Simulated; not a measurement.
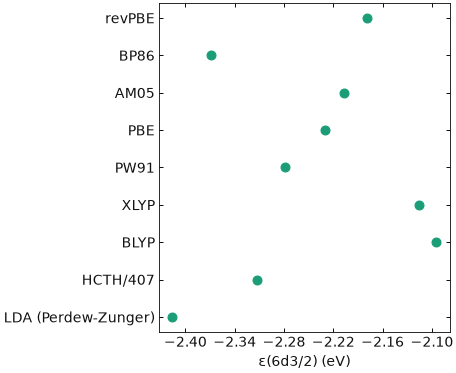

System: the neutral curium atom, configuration [Rn] 5f7 6d1 7s2 (5f5/2: 6, 5f7/2: 1, 6d3/2: 1). All runs are Dirac and spherical, computed with the in-house radial solver. The plot shows the eigenvalue (eV) of the 6d3/2 orbital by 9 methods.

Rank the methods.

Answer. The deepest is LDA (Perdew-Zunger) (−2.42) and the shallowest BLYP (−2.09), a spread of 0.321 eV. In order (eV): LDA (Perdew-Zunger) (−2.42), BP86 (−2.37), HCTH/407 (−2.31), PW91 (−2.28), PBE (−2.23), AM05 (−2.21), revPBE (−2.18), XLYP (−2.12), BLYP (−2.09).

Run times: 9 timed runs behind this took 0.26 to 0.28 s of wall time each (median 0.26 s), on one thread (processor not recorded).
